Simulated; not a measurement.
Input of the run:

```
crystal:
  lattice:
    - [5.4222700296, -1.0e-10, 5.4222700297]
    - [-1.0e-10, 5.4222700296, 5.4222700297]
    - [-1.0e-10, -1.0e-10, 10.8445400593]
  atoms:
    - { symbol: Cm, position: [0.0, 0.0, 0.0], spin: 7.0 }
    - { symbol: Cl, position: [0.5, 0.0, 0.75] }
    - { symbol: Cl, position: [0.0, 0.0, 0.25] }
    - { symbol: Cl, position: [0.0, 0.5, 0.75] }
    - { symbol: Cm, position: [0.0, 0.0, 0.5], spin: -7.0 }
    - { symbol: Cl, position: [0.5, 0.0, 0.25] }
    - { symbol: Cl, position: [0.0, 0.0, 0.75] }
    - { symbol: Cl, position: [0.0, 0.5, 0.25] }
basis:
  ecutwfc: 500
  ecutrho_ratio: 4
kpoints:
  mp_grid: { grid: [4, 4, 2] }
hamiltonian:
  xc: r2scan
scf:
  occupations: { method: gaussian, width: 0.05 }
output:
  forces: true
  stress: true
  eigenvalues: true
  populations: true
  hubbard: { sites: [{ species: Cm, l: f }] }
  write_density: true
  write_potential: true
  elf: true
  volumetric_format: npy
magnetization:
  spin_polarized: true
```

Command:
```bash
dft run input.yaml --threads 2 --pin off --max-ram 3072MiB --backend cpu --events-out ev --progress --plain --runs-dir out
```

How will the Cm f shell be filled?

Counting eigenvalues over 0.6 as filled, Cm (atom A) has 7 filled f states (f⁷), 7 up and 0 down; the eigenvalues sum to 7.1; Cm (atom B) has 7 filled f states (f⁷), 0 up and 7 down; the eigenvalues sum to 7.1. The small eigenvalues come from mixing with neighbours' orbitals.

The run may have settled in a state above the lowest, so this need not be the ground state. The structure was built from a prototype or by substitution, so it need not be a known phase. Spin-orbit coupling is left out, which matters for Cm.

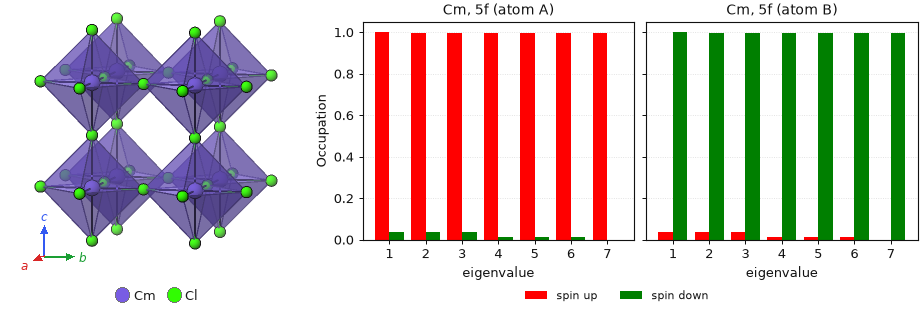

Eigenvalues of the local occupation matrix of the f shell, one panel for each unlike atom (Löwdin-orthogonalised atomic projectors). The structure is drawn too.
